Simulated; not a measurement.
## Molecular dynamics of GaH$_{2}$Cl$_{2}$ (part 1 of 5)

The run: molecular dynamics of GaH$_{2}$Cl$_{2}$, multiplicity 2. Method and program: UKS PBE0-D4/def2-SVP.

It belongs to a series of runs on one base structure; here: dynamics from the highest image of the converged band.

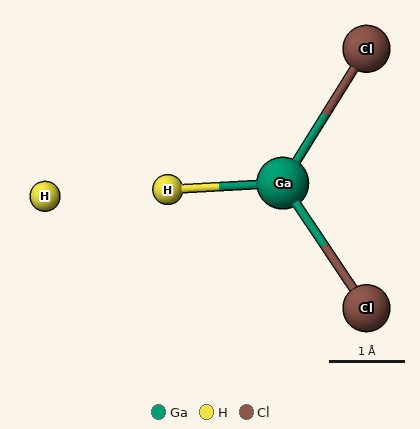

Fig. 1: The starting structure (ball-and-stick view, seen at a tilt). Sticks mark near contacts.

### Input
```yaml
crystal:
  periodic: [false, false, false]
  atoms:
    - { symbol: Ga, position_ang: [0.0, 0.0, -0.033761] }
    - { symbol: H, position_ang: [0.0, 0.0, 1.536282] }
    - { symbol: Cl, position_ang: [1.806871, 0.0, -1.177166] }
    - { symbol: Cl, position_ang: [-1.806871, 0.0, -1.177166] }
    - { symbol: H, position_ang: [0.0, 0.0, 3.211809] }
magnetization:
  spin_polarized: true
  initial_magnetization: 1
basis:
  gaussian: { orbitals: def2-SVP }
hamiltonian:
  xc: pbe0
  dispersion: d4
md:
  timestep: 0.5
  n_steps: 200
  ensemble: nve
  temperature: 300.0
  initial_velocities: maxwell_boltzmann
  seed: 4104
```

Launched with:
```bash
dft run input.yaml --threads 2 --pin off --max-ram 3072MiB --backend cpu --events-out ev --progress --plain --runs-dir out
```

### The program's output
```
Engine: dft, aarch64-unknown-linux-gnu
Functional definition: PBE0
  parameter a = 0.25
  parameter kappa = 0.804
  parameter beta = 0.06672455060314922
  exchange = (1 - a)*pbe_x(kappa = kappa, mu = beta*pi^2/3) + a*exact_x
  correlation = pbe_c(beta = beta)
784 factors; integrals over basis functions are off by at most 3.2e-4 eV
mean field evaluation 1: about -77425.1442 eV, gradient 1.7e1 eV
mean field evaluation 2: about -77424.6418 eV, gradient 2.3e1 eV
mean field evaluation 4: about -77426.4065 eV, gradient 4.7e-1 eV
mean field evaluation 8: about -77426.4186 eV, gradient 9.9e-3 eV
mean field evaluation 16: about -77426.4186 eV, gradient 1.9e-5 eV
mean field -77426.41856008 eV, -2845.3684005716 hartree, gradient 1.9e-5 eV, S^2 0.752736; 0 other end points of the search recorded, 0 dependent functions left out
the calculation of the forces begins
reference -77426.41858950 eV, -2845.3684016525 hartree; 34, 33 occupied and 44, 45 virtual orbitals, 784 factors
md step     0: t =     0.00 fs  T =   300.0 K  F+E_penalty+E_count = -77426.52012649 eV  E_kin = 0.116334 eV  conserved = -77426.40379249 eV  (30 SCF iters)
these checks for a lower state are left out or cut short: starts, cluster_reference, orbital_swaps, neighbouring_geometries, increment
784 factors; integrals over basis functions are off by at most 3.2e-4 eV
mean field -77426.41832275 eV, -2845.3683918499 hartree, gradient 1.4e-5 eV, S^2 0.753044; 0 other end points of the search recorded, 0 dependent functions left out
the calculation of the forces begins
reference -77426.41835213 eV, -2845.3683929296 hartree; 34, 33 occupied and 44, 45 virtual orbitals, 784 factors
md step     1: t =     0.50 fs  T =   299.6 K  F+E_penalty+E_count = -77426.51995313 eV  E_kin = 0.116167 eV  conserved = -77426.40378641 eV  (28 SCF iters)
[... from here on the SCF iterations and repeated set-up lines of each step are left out, up to the last step ...]
md step     2: t =     1.00 fs  T =   298.3 K  F+E_penalty+E_count = -77426.51946414 eV  E_kin = 0.115686 eV  conserved = -77426.40377825 eV  (28 SCF iters)
md step     3: t =     1.50 fs  T =   296.6 K  F+E_penalty+E_count = -77426.51876742 eV  E_kin = 0.114999 eV  conserved = -77426.40376885 eV  (28 SCF iters)
md step     4: t =     2.00 fs  T =   294.6 K  F+E_penalty+E_count = -77426.51799042 eV  E_kin = 0.114232 eV  conserved = -77426.40375885 eV  (28 SCF iters)
md step     5: t =     2.50 fs  T =   292.7 K  F+E_penalty+E_count = -77426.51727002 eV  E_kin = 0.113521 eV  conserved = -77426.40374871 eV  (28 SCF iters)
md step     6: t =     3.00 fs  T =   291.4 K  F+E_penalty+E_count = -77426.51674505 eV  E_kin = 0.113006 eV  conserved = -77426.40373879 eV  (28 SCF iters)
md step     7: t =     3.50 fs  T =   290.9 K  F+E_penalty+E_count = -77426.51655323 eV  E_kin = 0.112823 eV  conserved = -77426.40373036 eV  (27 SCF iters)
md step     8: t =     4.00 fs  T =   291.7 K  F+E_penalty+E_count = -77426.51682627 eV  E_kin = 0.113106 eV  conserved = -77426.40372066 eV  (28 SCF iters)
md step     9: t =     4.50 fs  T =   294.0 K  F+E_penalty+E_count = -77426.51770099 eV  E_kin = 0.113991 eV  conserved = -77426.40371034 eV  (27 SCF iters)
md step    10: t =     5.00 fs  T =   298.2 K  F+E_penalty+E_count = -77426.51932210 eV  E_kin = 0.115623 eV  conserved = -77426.40369872 eV  (27 SCF iters)
md step    11: t =     5.50 fs  T =   304.7 K  F+E_penalty+E_count = -77426.52185489 eV  E_kin = 0.118170 eV  conserved = -77426.40368475 eV  (27 SCF iters)
md step    12: t =     6.00 fs  T =   314.2 K  F+E_penalty+E_count = -77426.52550186 eV  E_kin = 0.121835 eV  conserved = -77426.40366729 eV  (27 SCF iters)
md step    13: t =     6.50 fs  T =   327.2 K  F+E_penalty+E_count = -77426.53052344 eV  E_kin = 0.126880 eV  conserved = -77426.40364381 eV  (27 SCF iters)
md step    14: t =     7.00 fs  T =   344.7 K  F+E_penalty+E_count = -77426.53726982 eV  E_kin = 0.133658 eV  conserved = -77426.40361204 eV  (27 SCF iters)
md step    15: t =     7.50 fs  T =   367.9 K  F+E_penalty+E_count = -77426.54622088 eV  E_kin = 0.142653 eV  conserved = -77426.40356829 eV  (27 SCF iters)
md step    16: t =     8.00 fs  T =   398.5 K  F+E_penalty+E_count = -77426.55804489 eV  E_kin = 0.154538 eV  conserved = -77426.40350717 eV  (27 SCF iters)
md step    17: t =     8.50 fs  T =   439.1 K  F+E_penalty+E_count = -77426.57368196 eV  E_kin = 0.170261 eV  conserved = -77426.40342143 eV  (28 SCF iters)
md step    18: t =     9.00 fs  T =   493.0 K  F+E_penalty+E_count = -77426.59446089 eV  E_kin = 0.191160 eV  conserved = -77426.40330089 eV  (29 SCF iters)
md step    19: t =     9.50 fs  T =   565.1 K  F+E_penalty+E_count = -77426.62225959 eV  E_kin = 0.219125 eV  conserved = -77426.40313412 eV  (28 SCF iters, 3 dispersion substeps)
md step    20: t =    10.00 fs  T =   662.2 K  F+E_penalty+E_count = -77426.65969732 eV  E_kin = 0.256785 eV  conserved = -77426.40291267 eV  (28 SCF iters, 3 dispersion substeps)
md step    21: t =    10.50 fs  T =   793.3 K  F+E_penalty+E_count = -77426.71029194 eV  E_kin = 0.307643 eV  conserved = -77426.40264921 eV  (30 SCF iters, 3 dispersion substeps)
md step    22: t =    11.00 fs  T =   969.3 K  F+E_penalty+E_count = -77426.77832319 eV  E_kin = 0.375894 eV  conserved = -77426.40242927 eV  (28 SCF iters, 3 dispersion substeps)
md step    23: t =    11.50 fs  T =  1199.4 K  F+E_penalty+E_count = -77426.86764703 eV  E_kin = 0.465113 eV  conserved = -77426.40253427 eV  (26 SCF iters, 3 dispersion substeps)
md step    24: t =    12.00 fs  T =  1480.3 K  F+E_penalty+E_count = -77426.97767472 eV  E_kin = 0.574016 eV  conserved = -77426.40365851 eV  (30 SCF iters, 3 dispersion substeps)
md step    25: t =    12.50 fs  T =  1770.2 K  F+E_penalty+E_count = -77427.09357520 eV  E_kin = 0.686455 eV  conserved = -77426.40712044 eV  (30 SCF iters, 3 dispersion substeps)
md step    26: t =    13.00 fs  T =  1939.0 K  F+E_penalty+E_count = -77427.16586296 eV  E_kin = 0.751915 eV  conserved = -77426.41394817 eV  (29 SCF iters, 3 dispersion substeps)
md step    27: t =    13.50 fs  T =  1796.6 K  F+E_penalty+E_count = -77427.11885253 eV  E_kin = 0.696704 eV  conserved = -77426.42214836 eV  (29 SCF iters, 3 dispersion substeps)
md step    28: t =    14.00 fs  T =  1165.1 K  F+E_penalty+E_count = -77426.87045551 eV  E_kin = 0.451785 eV  conserved = -77426.41867096 eV  (26 SCF iters, 3 dispersion substeps)
md step    29: t =    14.50 fs  T =   364.1 K  F+E_penalty+E_count = -77426.53458892 eV  E_kin = 0.141192 eV  conserved = -77426.39339688 eV  (27 SCF iters, 3 dispersion substeps)
md step    30: t =    15.00 fs  T =   242.9 K  F+E_penalty+E_count = -77426.48158025 eV  E_kin = 0.094180 eV  conserved = -77426.38740022 eV  (26 SCF iters, 3 dispersion substeps)
md step    31: t =    15.50 fs  T =   966.3 K  F+E_penalty+E_count = -77426.78837658 eV  E_kin = 0.374700 eV  conserved = -77426.41367677 eV  (26 SCF iters, 3 dispersion substeps)
md step    32: t =    16.00 fs  T =  1721.2 K  F+E_penalty+E_count = -77427.09084874 eV  E_kin = 0.667443 eV  conserved = -77426.42340562 eV  (27 SCF iters, 3 dispersion substeps)
md step    33: t =    16.50 fs  T =  1994.3 K  F+E_penalty+E_count = -77427.18993801 eV  E_kin = 0.773339 eV  conserved = -77426.41659893 eV  (26 SCF iters, 3 dispersion substeps)
md step    34: t =    17.00 fs  T =  1884.0 K  F+E_penalty+E_count = -77427.13973499 eV  E_kin = 0.730595 eV  conserved = -77426.40913994 eV  (26 SCF iters, 3 dispersion substeps)
md step    35: t =    17.50 fs  T =  1599.6 K  F+E_penalty+E_count = -77427.02492283 eV  E_kin = 0.620290 eV  conserved = -77426.40463305 eV  (26 SCF iters, 3 dispersion substeps)
md step    36: t =    18.00 fs  T =  1294.1 K  F+E_penalty+E_count = -77426.90481665 eV  E_kin = 0.501842 eV  conserved = -77426.40297440 eV  (27 SCF iters, 3 dispersion substeps)
md step    37: t =    18.50 fs  T =  1030.6 K  F+E_penalty+E_count = -77426.80229591 eV  E_kin = 0.399664 eV  conserved = -77426.40263224 eV  (29 SCF iters, 3 dispersion substeps)
md step    38: t =    19.00 fs  T =   821.6 K  F+E_penalty+E_count = -77426.72137756 eV  E_kin = 0.318607 eV  conserved = -77426.40277032 eV  (28 SCF iters, 3 dispersion substeps)
md step    39: t =    19.50 fs  T =   660.9 K  F+E_penalty+E_count = -77426.65929748 eV  E_kin = 0.256284 eV  conserved = -77426.40301385 eV  (29 SCF iters, 3 dispersion substeps)
md step    40: t =    20.00 fs  T =   538.2 K  F+E_penalty+E_count = -77426.61192898 eV  E_kin = 0.208694 eV  conserved = -77426.40323474 eV  (28 SCF iters, 3 dispersion substeps)
md step    41: t =    20.50 fs  T =   444.2 K  F+E_penalty+E_count = -77426.57563824 eV  E_kin = 0.172234 eV  conserved = -77426.40340437 eV  (28 SCF iters, 3 dispersion substeps)
md step    42: t =    21.00 fs  T =   371.7 K  F+E_penalty+E_count = -77426.54766557 eV  E_kin = 0.144139 eV  conserved = -77426.40352624 eV  (27 SCF iters, 3 dispersion substeps)
md step    43: t =    21.50 fs  T =   315.7 K  F+E_penalty+E_count = -77426.52603674 eV  E_kin = 0.122425 eV  conserved = -77426.40361154 eV  (30 SCF iters, 3 dispersion substeps)
md step    44: t =    22.00 fs  T =   272.6 K  F+E_penalty+E_count = -77426.50937242 eV  E_kin = 0.105702 eV  conserved = -77426.40367086 eV  (27 SCF iters, 3 dispersion substeps)
md step    45: t =    22.50 fs  T =   239.8 K  F+E_penalty+E_count = -77426.49671297 eV  E_kin = 0.093000 eV  conserved = -77426.40371255 eV  (27 SCF iters, 3 dispersion substeps)
md step    46: t =    23.00 fs  T =   215.7 K  F+E_penalty+E_count = -77426.48738303 eV  E_kin = 0.083640 eV  conserved = -77426.40374263 eV  (27 SCF iters, 3 dispersion substeps)
md step    47: t =    23.50 fs  T =   198.9 K  F+E_penalty+E_count = -77426.48089461 eV  E_kin = 0.077129 eV  conserved = -77426.40376526 eV  (27 SCF iters, 3 dispersion substeps)
md step    48: t =    24.00 fs  T =   188.5 K  F+E_penalty+E_count = -77426.47688021 eV  E_kin = 0.073097 eV  conserved = -77426.40378322 eV  (26 SCF iters, 3 dispersion substeps)
md step    49: t =    24.50 fs  T =   183.7 K  F+E_penalty+E_count = -77426.47504797 eV  E_kin = 0.071250 eV  conserved = -77426.40379838 eV  (26 SCF iters, 3 dispersion substeps)
md step    50: t =    25.00 fs  T =   184.0 K  F+E_penalty+E_count = -77426.47515245 eV  E_kin = 0.071341 eV  conserved = -77426.40381161 eV  (25 SCF iters, 3 dispersion substeps)
md step    51: t =    25.50 fs  T =   188.6 K  F+E_penalty+E_count = -77426.47697802 eV  E_kin = 0.073154 eV  conserved = -77426.40382368 eV  (26 SCF iters, 3 dispersion substeps)
md step    52: t =    26.00 fs  T =   197.3 K  F+E_penalty+E_count = -77426.48032926 eV  E_kin = 0.076495 eV  conserved = -77426.40383462 eV  (27 SCF iters, 3 dispersion substeps)
md step    53: t =    26.50 fs  T =   209.4 K  F+E_penalty+E_count = -77426.48502936 eV  E_kin = 0.081185 eV  conserved = -77426.40384425 eV  (26 SCF iters, 3 dispersion substeps)
md step    54: t =    27.00 fs  T =   224.5 K  F+E_penalty+E_count = -77426.49092298 eV  E_kin = 0.087071 eV  conserved = -77426.40385189 eV  (27 SCF iters, 3 dispersion substeps)
md step    55: t =    27.50 fs  T =   242.5 K  F+E_penalty+E_count = -77426.49788497 eV  E_kin = 0.094028 eV  conserved = -77426.40385717 eV  (26 SCF iters, 3 dispersion substeps)
md step    56: t =    28.00 fs  T =   263.0 K  F+E_penalty+E_count = -77426.50583194 eV  E_kin = 0.101973 eV  conserved = -77426.40385896 eV  (27 SCF iters, 3 dispersion substeps)
md step    57: t =    28.50 fs  T =   285.9 K  F+E_penalty+E_count = -77426.51473997 eV  E_kin = 0.110884 eV  conserved = -77426.40385555 eV  (26 SCF iters, 3 dispersion substeps)
md step    58: t =    29.00 fs  T =   311.6 K  F+E_penalty+E_count = -77426.52466883 eV  E_kin = 0.120824 eV  conserved = -77426.40384524 eV  (27 SCF iters, 3 dispersion substeps)
md step    59: t =    29.50 fs  T =   340.3 K  F+E_penalty+E_count = -77426.53579274 eV  E_kin = 0.131967 eV  conserved = -77426.40382526 eV  (27 SCF iters, 3 dispersion substeps)
md step    60: t =    30.00 fs  T =   373.0 K  F+E_penalty+E_count = -77426.54844376 eV  E_kin = 0.144652 eV  conserved = -77426.40379207 eV  (26 SCF iters, 3 dispersion substeps)
md step    61: t =    30.50 fs  T =   411.1 K  F+E_penalty+E_count = -77426.56317098 eV  E_kin = 0.159430 eV  conserved = -77426.40374050 eV  (28 SCF iters, 3 dispersion substeps)
md step    62: t =    31.00 fs  T =   456.9 K  F+E_penalty+E_count = -77426.58082455 eV  E_kin = 0.177161 eV  conserved = -77426.40366339 eV  (27 SCF iters, 3 dispersion substeps)
md step    63: t =    31.50 fs  T =   513.5 K  F+E_penalty+E_count = -77426.60267396 eV  E_kin = 0.199123 eV  conserved = -77426.40355049 eV  (29 SCF iters, 3 dispersion substeps)
md step    64: t =    32.00 fs  T =   585.9 K  F+E_penalty+E_count = -77426.63057305 eV  E_kin = 0.227184 eV  conserved = -77426.40338920 eV  (29 SCF iters, 3 dispersion substeps)
md step    65: t =    32.50 fs  T =   680.8 K  F+E_penalty+E_count = -77426.66716980 eV  E_kin = 0.264002 eV  conserved = -77426.40316770 eV  (29 SCF iters, 3 dispersion substeps)
md step    66: t =    33.00 fs  T =   807.7 K  F+E_penalty+E_count = -77426.71611435 eV  E_kin = 0.313227 eV  conserved = -77426.40288776 eV  (30 SCF iters, 3 dispersion substeps)
md step    67: t =    33.50 fs  T =   978.6 K  F+E_penalty+E_count = -77426.78206885 eV  E_kin = 0.379463 eV  conserved = -77426.40260634 eV  (31 SCF iters, 3 dispersion substeps)
md step    68: t =    34.00 fs  T =  1205.2 K  F+E_penalty+E_count = -77426.86990457 eV  E_kin = 0.467367 eV  conserved = -77426.40253722 eV  (32 SCF iters, 3 dispersion substeps)
md step    69: t =    34.50 fs  T =  1491.3 K  F+E_penalty+E_count = -77426.98155070 eV  E_kin = 0.578305 eV  conserved = -77426.40324612 eV  (30 SCF iters, 3 dispersion substeps)
md step    70: t =    35.00 fs  T =  1810.7 K  F+E_penalty+E_count = -77427.10796226 eV  E_kin = 0.702137 eV  conserved = -77426.40582554 eV  (31 SCF iters, 3 dispersion substeps)
md step    71: t =    35.50 fs  T =  2062.6 K  F+E_penalty+E_count = -77427.21126548 eV  E_kin = 0.799832 eV  conserved = -77426.41143383 eV  (30 SCF iters, 3 dispersion substeps)
md step    72: t =    36.00 fs  T =  2074.6 K  F+E_penalty+E_count = -77427.22401509 eV  E_kin = 0.804497 eV  conserved = -77426.41951772 eV  (29 SCF iters, 3 dispersion substeps)
md step    73: t =    36.50 fs  T =  1639.5 K  F+E_penalty+E_count = -77427.05663678 eV  E_kin = 0.635769 eV  conserved = -77426.42086793 eV  (26 SCF iters, 3 dispersion substeps)
md step    74: t =    37.00 fs  T =   877.3 K  F+E_penalty+E_count = -77426.74141118 eV  E_kin = 0.340211 eV  conserved = -77426.40119988 eV  (27 SCF iters, 3 dispersion substeps)
md step    75: t =    37.50 fs  T =   512.7 K  F+E_penalty+E_count = -77426.58382159 eV  E_kin = 0.198832 eV  conserved = -77426.38498929 eV  (26 SCF iters, 3 dispersion substeps)
md step    76: t =    38.00 fs  T =   996.7 K  F+E_penalty+E_count = -77426.79254520 eV  E_kin = 0.386512 eV  conserved = -77426.40603316 eV  (26 SCF iters, 3 dispersion substeps)
md step    77: t =    38.50 fs  T =  1724.5 K  F+E_penalty+E_count = -77427.09127928 eV  E_kin = 0.668711 eV  conserved = -77426.42256845 eV  (27 SCF iters, 3 dispersion substeps)
md step    78: t =    39.00 fs  T =  2035.1 K  F+E_penalty+E_count = -77427.20836863 eV  E_kin = 0.789170 eV  conserved = -77426.41919818 eV  (27 SCF iters, 3 dispersion substeps)
md step    79: t =    39.50 fs  T =  1896.4 K  F+E_penalty+E_count = -77427.14668258 eV  E_kin = 0.735397 eV  conserved = -77426.41128568 eV  (28 SCF iters, 3 dispersion substeps)
md step    80: t =    40.00 fs  T =  1532.1 K  F+E_penalty+E_count = -77427.00007764 eV  E_kin = 0.594103 eV  conserved = -77426.40597416 eV  (29 SCF iters, 3 dispersion substeps)
md step    81: t =    40.50 fs  T =  1119.2 K  F+E_penalty+E_count = -77426.83748657 eV  E_kin = 0.433997 eV  conserved = -77426.40348975 eV  (29 SCF iters, 3 dispersion substeps)
md step    82: t =    41.00 fs  T =   753.6 K  F+E_penalty+E_count = -77426.69482134 eV  E_kin = 0.292220 eV  conserved = -77426.40260104 eV  (29 SCF iters, 3 dispersion substeps)
md step    83: t =    41.50 fs  T =   474.2 K  F+E_penalty+E_count = -77426.58628981 eV  E_kin = 0.183875 eV  conserved = -77426.40241487 eV  (28 SCF iters, 3 dispersion substeps)
md step    84: t =    42.00 fs  T =   291.2 K  F+E_penalty+E_count = -77426.51530169 eV  E_kin = 0.112928 eV  conserved = -77426.40237374 eV  (29 SCF iters, 3 dispersion substeps)
md step    85: t =    42.50 fs  T =   207.5 K  F+E_penalty+E_count = -77426.48269717 eV  E_kin = 0.080456 eV  conserved = -77426.40224112 eV  (28 SCF iters, 3 dispersion substeps)
md step    86: t =    43.00 fs  T =   228.7 K  F+E_penalty+E_count = -77426.49062540 eV  E_kin = 0.088679 eV  conserved = -77426.40194603 eV  (30 SCF iters, 3 dispersion substeps)
md step    87: t =    43.50 fs  T =   366.6 K  F+E_penalty+E_count = -77426.54369187 eV  E_kin = 0.142148 eV  conserved = -77426.40154395 eV  (32 SCF iters, 3 dispersion substeps)
md step    88: t =    44.00 fs  T =   636.5 K  F+E_penalty+E_count = -77426.64811559 eV  E_kin = 0.246808 eV  conserved = -77426.40130711 eV  (31 SCF iters, 3 dispersion substeps)
md step    89: t =    44.50 fs  T =  1046.2 K  F+E_penalty+E_count = -77426.80762112 eV  E_kin = 0.405678 eV  conserved = -77426.40194268 eV  (33 SCF iters, 3 dispersion substeps)
md step    90: t =    45.00 fs  T =  1567.2 K  F+E_penalty+E_count = -77427.01263176 eV  E_kin = 0.607734 eV  conserved = -77426.40489726 eV  (33 SCF iters, 3 dispersion substeps)
md step    91: t =    45.50 fs  T =  2070.1 K  F+E_penalty+E_count = -77427.21437372 eV  E_kin = 0.802757 eV  conserved = -77426.41161661 eV  (29 SCF iters, 3 dispersion substeps)
md step    92: t =    46.00 fs  T =  2334.4 K  F+E_penalty+E_count = -77427.32861022 eV  E_kin = 0.905224 eV  conserved = -77426.42338610 eV  (29 SCF iters, 3 dispersion substeps)
md step    93: t =    46.50 fs  T =  2012.4 K  F+E_penalty+E_count = -77427.21211373 eV  E_kin = 0.780356 eV  conserved = -77426.43175806 eV  (31 SCF iters, 3 dispersion substeps)
md step    94: t =    47.00 fs  T =  1047.8 K  F+E_penalty+E_count = -77426.81661297 eV  E_kin = 0.406313 eV  conserved = -77426.41030027 eV  (28 SCF iters, 3 dispersion substeps)
md step    95: t =    47.50 fs  T =   384.9 K  F+E_penalty+E_count = -77426.52559994 eV  E_kin = 0.149242 eV  conserved = -77426.37635805 eV  (29 SCF iters, 3 dispersion substeps)
md step    96: t =    48.00 fs  T =   970.6 K  F+E_penalty+E_count = -77426.78093752 eV  E_kin = 0.376394 eV  conserved = -77426.40454390 eV  (28 SCF iters, 3 dispersion substeps)
md step    97: t =    48.50 fs  T =  2038.3 K  F+E_penalty+E_count = -77427.22185784 eV  E_kin = 0.790408 eV  conserved = -77426.43144944 eV  (28 SCF iters, 3 dispersion substeps)
md step    98: t =    49.00 fs  T =  2519.4 K  F+E_penalty+E_count = -77427.40260501 eV  E_kin = 0.976987 eV  conserved = -77426.42561826 eV  (28 SCF iters, 3 dispersion substeps)
md step    99: t =    49.50 fs  T =  2357.5 K  F+E_penalty+E_count = -77427.32757033 eV  E_kin = 0.914176 eV  conserved = -77426.41339435 eV  (29 SCF iters, 3 dispersion substeps)
md step   100: t =    50.00 fs  T =  1894.0 K  F+E_penalty+E_count = -77427.14049264 eV  E_kin = 0.734448 eV  conserved = -77426.40604464 eV  (31 SCF iters, 3 dispersion substeps)
md step   101: t =    50.50 fs  T =  1367.9 K  F+E_penalty+E_count = -77426.93296621 eV  E_kin = 0.530427 eV  conserved = -77426.40253894 eV  (31 SCF iters, 3 dispersion substeps)
md step   102: t =    51.00 fs  T =   940.3 K  F+E_penalty+E_count = -77426.76594709 eV  E_kin = 0.364630 eV  conserved = -77426.40131662 eV  (31 SCF iters, 3 dispersion substeps)
md step   103: t =    51.50 fs  T =   665.3 K  F+E_penalty+E_count = -77426.65895994 eV  E_kin = 0.257993 eV  conserved = -77426.40096707 eV  (31 SCF iters, 3 dispersion substeps)
md step   104: t =    52.00 fs  T =   560.2 K  F+E_penalty+E_count = -77426.61803671 eV  E_kin = 0.217232 eV  conserved = -77426.40080467 eV  (28 SCF iters, 3 dispersion substeps)
md step   105: t =    52.50 fs  T =   632.7 K  F+E_penalty+E_count = -77426.64596848 eV  E_kin = 0.245330 eV  conserved = -77426.40063808 eV  (30 SCF iters, 3 dispersion substeps)
md step   106: t =    53.00 fs  T =   888.4 K  F+E_penalty+E_count = -77426.74519213 eV  E_kin = 0.344520 eV  conserved = -77426.40067203 eV  (31 SCF iters, 3 dispersion substeps)
md step   107: t =    53.50 fs  T =  1323.4 K  F+E_penalty+E_count = -77426.91477171 eV  E_kin = 0.513204 eV  conserved = -77426.40156725 eV  (30 SCF iters, 3 dispersion substeps)
md step   108: t =    54.00 fs  T =  1898.1 K  F+E_penalty+E_count = -77427.14065834 eV  E_kin = 0.736056 eV  conserved = -77426.40460241 eV  (29 SCF iters, 3 dispersion substeps)
md step   109: t =    54.50 fs  T =  2478.5 K  F+E_penalty+E_count = -77427.37323685 eV  E_kin = 0.961120 eV  conserved = -77426.41211652 eV  (29 SCF iters, 3 dispersion substeps)
```

Run time: the PBE0-D4/def2-SVP dynamics run behind this (5 atoms in its input) needed 7.8 min of wall time on 2 threads of Arm Neoverse V1, with a peak memory of 0.25 GiB. The host was shared, so the time is rough. The program was a development build.
